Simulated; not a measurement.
# One crystal, many levels of theory: MoSeO (2H monolayer (Janus)), part 2 of 2

Wanted: a ladder of band gaps for MoSeO (2H monolayer (Janus)), from density functionals to G0W0.

Density functionals, hybrids and G0W0, plane waves, PAW. Known limits of the many-body steps: finite bands, screening cutoff and k mesh; no spin-orbit coupling in G0W0; screening cutoff under 40 eV in some runs; crude mesh.

So far. Step 5 (HSE06 on the 6×6×1 mesh): Over mesh and listed points the gap is 1.457 eV, from k = Γ to k = (0.333, 0.333, 0.000). The least direct gap found is 2.726 eV, at k = (0.333, 0.333, 0.000). HSE06 against LDA: 1.457 − 0.879 = +0.578 eV. The runs also differ in mesh (9×9×1 and 6×6×1), so how much of this comes from the functional alone is not known. The program's warnings for this run: metallic iterate.

In doubt: masses and optical values from hybrid runs of this build are listed as unsure, which bears on the screening that GW takes from such a start.

## Step 7: G0W0@LDA, 6×6×1 mesh, 439 empty bands, screening to 90 eV, PAW set soft_1 files

G0W0 replaces the xc potential by a self-energy built once from the orbitals of the start. Levels are corrected in the window of bands that the input names, at points of the mesh.

This step: G0W0 on LDA, plane waves, PAW; PAW set soft_1.

Input file input.yaml:

```yaml
crystal:
  lattice:
    - [3.0092173086, 0.0, 0.0]
    - [-1.5046086543, 2.6060586348, 0.0]
    - [0.0, 0.0, 28.9]
  atoms:
    - { symbol: Mo, position: [0.3333333333, 0.6666666667, 0.5115069025] }
    - { symbol: O, position: [0.6666666667, 0.3333333333, 0.5492521945] }
    - { symbol: Se, position: [0.6666666667, 0.3333333333, 0.4507478055] }
  periodic: [true, true, false]
kpoints:
  mp_grid: { grid: [6, 6, 1] }
hamiltonian:
  xc: lda
  pseudopotentials: { kind: paw, paw: { folder: soft_1 }, xc_functional: pbe }
scf:
  occupations: { method: fixed }
  convergence: { dr2_threshold: 1.0e-10 }
gw:
  n_empty_bands: 439
  ecut_chi: 90.0
  qp_bands: [v2, c2]
  qp_kpoints: band_edges
  screening: { model: contour_deformation }
```

The run is started by

```console
> dft run input.yaml --threads 4 --pin off --max-ram 17510MiB --backend cpu --events-out ev --progress --plain --runs-dir out
```

Numbers of over 12 decimals in the logs are rounded to 6 here.

What it wrote:

```text
[...]
Crystal: 3 atoms, lattice volume = 226.639 Å³
Basis set: ecut = 420 eV, 4309 PW (Γ)
Bands: 22, of which v1, the nominal top of the filled ones, is band 18 counted from 1 (17 counted from 0)
Symmetry: 6 space group operations
[...]
k-points: 7 of 36 (time reversal used)
[...]
1    20     -3.2937   -16.4338    -4.0412   -21.4029  0.7047    -2.3338    -2.3658  root
[...]
6    17     -8.5987   -22.4183     3.3058   -18.9879  0.6889    -8.7237    -8.7233  root
     6    18     -6.7433   -19.8382     0.7140   -19.2830  0.7180    -6.5850    -6.5844  root
     6    19     -4.6231   -16.1670    -3.9884   -21.0827  0.7107    -3.6677    -3.6957  root
     6    20     -3.1792   -14.6817    -4.3337   -19.9252  0.7095    -2.2414    -2.2694  root
[key lines of the parts left out:]
SCF converged after 15 iterations
Free energy (F): -10782.376968 eV
Fermi energy:    -5.502906 eV
```

The job ended after 4.1 min (4 threads of Arm Neoverse V1, shared host; peak memory 3.6 GiB).

Numbers from this step:

| Item | Value |
| --- | --- |
| bands summed | 457 |
| plane waves in the screening matrix | 447 |
| G0W0 gap over the corrected points | 1.655 eV |
| k of the valence top | 0, 0, 0 |
| k of the conduction bottom | 0.3333, 0.3333, 0 |
| starting gap on the mesh | 0.8798 eV |
| Z at the valence top | 0.7092 |
| Z at the conduction bottom | 0.7107 |
| least direct G0W0 gap over the corrected points | 2.865 eV |

Over all 7 irreducible mesh points the G0W0 gap is 1.655 eV, from k = Γ to k = (0.333, 0.333, 0.000). The LDA gap of this run on the mesh is 0.880 eV. The two states that bound the G0W0 gap lie that far apart at the start, so the correction of the gap is 1.655 − 0.880 = +0.775 eV. The program's warnings for this run: metallic iterate.

## Step 8: G0W0@HSE06, 6×6×1 mesh, 204 empty bands, screening to 54 eV, PAW set soft_1 files

This step: G0W0 on HSE06, plane waves, PAW; PAW set soft_1.

input.yaml, the sections that differ from step 7:

```yaml
hamiltonian:
  xc: hse06
  pseudopotentials: { kind: paw, paw: { folder: soft_1 } }
scf:
  occupations: { method: fixed }
gw:
  n_empty_bands: 204
  ecut_chi: 54.0
  qp_bands: [v2, c2]
  qp_kpoints: band_edges
  screening: { model: contour_deformation }
# crystal, kpoints: as in step 7
```

What it wrote:

```text
[...]
Crystal: 3 atoms, lattice volume = 226.639 Å³
Basis set: ecut = 420 eV, 4309 PW (Γ)
Bands: 22, of which v1, the nominal top of the filled ones, is band 18 counted from 1 (17 counted from 0)
Symmetry: 6 space group operations
[...]
k-points: 7 of 36 (time reversal used)
[...]
1    19     -3.3823   -14.0512    -3.4441   -18.2335  0.7626    -2.6319    -2.6441  root
     1    20     -2.7726   -15.9826    -3.5228   -20.3268  0.7460    -1.9338    -1.9513  root
[...]
6    17     -9.2970   -22.0509     3.1699   -19.3001  0.7300    -8.8832    -8.8779  root
     6    18     -7.0033   -19.7807     0.9423   -19.2176  0.7546    -6.6263    -6.6242  root
     6    19     -4.2773   -16.0863    -3.4404   -20.3675  0.7496    -3.4220    -3.4365  root
     6    20     -2.6262   -14.1163    -3.8311   -18.6700  0.7515    -1.8891    -1.9037  root
[key lines of the parts left out:]
Free energy (F): -10996.459450 eV
Fermi energy:    -5.733818 eV
```

It took 3.1 min on 4 threads; peak memory 2.8 GiB; 11 min of CPU time.

Numbers from this step:

```yaml
bands_summed: 222
plane_waves_in_the_screening_matrix: 197
g0w0_gap_over_the_corrected_points: 1.867 eV
k_of_the_valence_top: 0, 0, 0
k_of_the_conduction_bottom: 0.3333, 0.3333, 0
starting_gap_on_the_mesh: 1.457 eV
z_at_the_valence_top: 0.7506
z_at_the_conduction_bottom: 0.7496
least_direct_g0w0_gap_over_the_corrected_points: 3.188 eV
```

Over all 7 irreducible mesh points the G0W0 gap is 1.867 eV, from k = Γ to k = (0.333, 0.333, 0.000). The HSE06 gap of this run on the mesh is 1.457 eV. The two states that bound the G0W0 gap lie that far apart at the start, so the correction of the gap is 1.867 − 1.457 = +0.410 eV. G0W0@HSE06 against G0W0@LDA with 222 bands (a further run, in the table below): 1.867 − 1.684 = +0.183 eV, with the same mesh, files and cutoffs, and both edges at the same k points. The program's warnings for this run: metallic iterate.

## Step 9: The ladder

Each gap is the least one over the points named; times are wall times on shared hosts, not benchmarks. A G0W0 time includes the run's own self-consistent start. Runs with listed points see these and the mesh alone, so an edge that moves elsewhere is missed. Rows marked * are further runs, not shown as steps, whose inputs differ from the G0W0 step on the same start in the columns given; solver thresholds can differ too.

| level | mesh | files, cutoff | bands summed, screening | points | gap (eV) | valence top | conduction bottom | least direct gap (eV) | time |
| --- | --- | --- | --- | --- | --- | --- | --- | --- | --- |
| LDA | 9×9×1 | soft_1 PAW, 420 eV | - | mesh and path | 0.879 | Γ | (0.333, 0.333, 0.000) | 2.116 | 5.1 s |
| LDA+SOC | 9×9×1 | soft_1 PAW, 420 eV | - | mesh and path | 0.864 | Γ | (0.333, 0.333, 0.000) | 2.029 | 31 s |
| r2SCAN | 9×9×1 | soft_1 PAW, 500 eV | - | mesh and listed points | 0.996 | Γ | (0.333, 0.333, 0.000) | 2.241 | 7.9 s |
| HSE06 | 6×6×1 | soft_1 PAW, 420 eV | - | mesh and listed points | 1.457 | Γ | (0.333, 0.333, 0.000) | 2.726 | 55 s |
| PBE0 | 6×6×1 | soft_1 PAW, 420 eV | - | mesh and listed points | 2.145 | Γ | (0.333, 0.333, 0.000) | 3.426 | 52 s |
| G0W0@LDA* | 6×6×1 | soft_1 PAW, 420 eV | 90, 27 eV | all 7 irreducible mesh points | 1.890 | Γ | (0.333, 0.333, 0.000) | 2.870 | 15 s |
| G0W0@LDA* | 6×6×1 | soft_1 PAW, 420 eV | 222, 54 eV | all 7 irreducible mesh points | 1.684 | Γ | (0.333, 0.333, 0.000) | 2.879 | 52 s |
| G0W0@LDA | 6×6×1 | soft_1 PAW, 420 eV | 457, 90 eV | all 7 irreducible mesh points | 1.655 | Γ | (0.333, 0.333, 0.000) | 2.865 | 4.1 min |
| G0W0@LDA* | 6×6×1 | soft_1 PAW, 420 eV | 825, 135 eV | all 7 irreducible mesh points | 1.676 | Γ | (0.333, 0.333, 0.000) | 2.878 | 18 min |
| G0W0@LDA* | 9×9×1 | soft_1 PAW, 420 eV | 222, 54 eV | 11 of 12 irreducible mesh points | 1.683 | Γ | (0.333, 0.333, 0.000) | 2.877 | 2.8 min |
| G0W0@LDA* | 3×3×1 | soft_1 PAW, 420 eV | 222, 54 eV | all 3 irreducible mesh points | 1.598 | Γ | (0.333, 0.333, 0.000) | 2.746 | 14 s |
| G0W0@HSE06 | 6×6×1 | soft_1 PAW, 420 eV | 222, 54 eV | all 7 irreducible mesh points | 1.867 | Γ | (0.333, 0.333, 0.000) | 3.188 | 3.1 min |

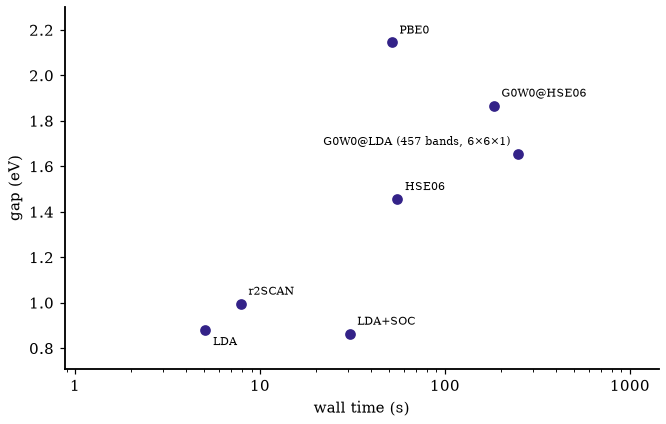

Gap against wall time for the runs shown as steps.

## Step 10: Summary of results

```json
{"LDA, over mesh and path": "0.879 eV", "LDA+SOC, over mesh and path": "0.864 eV", "r2SCAN, over mesh and listed points": "0.996 eV", "HSE06, over mesh and listed points": "1.457 eV", "PBE0, over mesh and listed points": "2.145 eV", "G0W0@LDA (457 bands, 6×6×1), over all 7 irreducible mesh points": "1.655 eV", "G0W0@HSE06, over all 7 irreducible mesh points": "1.867 eV", "known limits": "finite bands, screening cutoff and k mesh; no spin-orbit coupling in G0W0; screening cutoff under 40 eV in some runs; crude mesh"}
```

What this shows: The rows run from 0.864 eV (LDA+SOC) to 2.145 eV (PBE0). They differ in mesh, plane-wave cutoff, bands and screening cutoff of G0W0 and the points over which the gap was sought as well as in level, so only pairs that share these are like for like. LDA+SOC against LDA: 0.864 − 0.879 = −0.015 eV, with the same mesh, set of files (read in its fully relativistic form for the spin-orbit run) and cutoff, and both edges at the same k points. PBE0 against HSE06: 2.145 − 1.457 = +0.688 eV, with the same mesh, files and cutoff, and both edges at the same k points. G0W0@HSE06 against G0W0@LDA with 222 bands: 1.867 − 1.684 = +0.183 eV, with the same mesh, files and cutoffs, and both edges at the same k points. G0W0@LDA (457 bands, 6×6×1) moves the gap of its own start on the mesh by 1.655 − 0.880 = +0.775 eV, between the same two levels. Both edges that LDA shows over mesh and path lie at k points where levels were corrected. Levels at other points were not corrected, so a lower G0W0 gap elsewhere in the zone is not ruled out. G0W0@HSE06 moves the gap of its own start on the mesh by 1.867 − 1.457 = +0.410 eV, between the same two levels. Both edges that HSE06 shows over mesh and listed points lie at k points where levels were corrected. Levels at other points were not corrected, so a lower G0W0 gap elsewhere in the zone is not ruled out. What spin-orbit coupling does to the G0W0 levels was not computed, so no sum with the G0W0 gap is formed. For G0W0@LDA: from 90 bands and 27 eV to 825 bands and 135 eV the gap moves by 1.676 − 1.890 = −0.214 eV (rung by rung 1.890, 1.684, 1.655, 1.676 eV); bands and screening cutoff rise together, so their parts are not told apart. The gap turns back along the series (1.890, 1.684, 1.655, 1.676 eV), so no line is drawn and the limit is not known. The other G0W0 rows are shown at one basis each (222 bands), so their distance from the limit is not known here. With the 9×9×1 mesh in place of the 6×6×1 mesh and all else as in the G0W0@LDA row with 222 bands, the gap differs by 1.683 − 1.684 = −0.001 eV, and that of the start by 0.879 − 0.880 = −0.001 eV. With the 3×3×1 mesh in place of the 6×6×1 mesh and all else as in the G0W0@LDA row with 222 bands, the gap differs by 1.598 − 1.684 = −0.086 eV, and that of the start by 0.888 − 0.880 = +0.008 eV. For G0W0@LDA (457 bands, 6×6×1): the program's warnings for this run: metallic iterate. For G0W0@HSE06: the program's warnings for this run: metallic iterate. For the further run with 90 bands on the 6×6×1 mesh, the program warns: metallic iterate. For the further run with 222 bands on the 6×6×1 mesh, the program warns: metallic iterate. For the further run with 825 bands on the 6×6×1 mesh, the program warns: metallic iterate. For the further run with 222 bands on the 9×9×1 mesh, the program warns: metallic iterate. For the further run with 222 bands on the 3×3×1 mesh, the program warns: metallic iterate. The G0W0 runs are scalar-relativistic. G0W0 is shown with one set of atomic data (soft_1 PAW), so the error from the files is not known here. A screening cutoff under 40 eV is crude: G0W0@LDA with 90 bands at 27 eV. The 3×3×1 mesh is crude for this cell: the images of its supercell lie only 9 Å apart.

[Paths, hosts, dates, memory and timing lines, banners, echoed tables and standing remarks are left out of the program output.]

[Logs are printed without paths, hosts, clocks, repeated set-up lines and the standing remarks that a program may print on its own settings, such as how far it seeks lower states.]

[Runs of the session that timed out or met a known fault of the program may be left out.]

[Cells called generated may have been cut or substituted from an entry of the Crystallography Open Database or the Materials Project.]

[Hosts, paths, dates, database ids (printed as entryN), source tags and the programs' standing remarks are cut or masked in the printed files.]
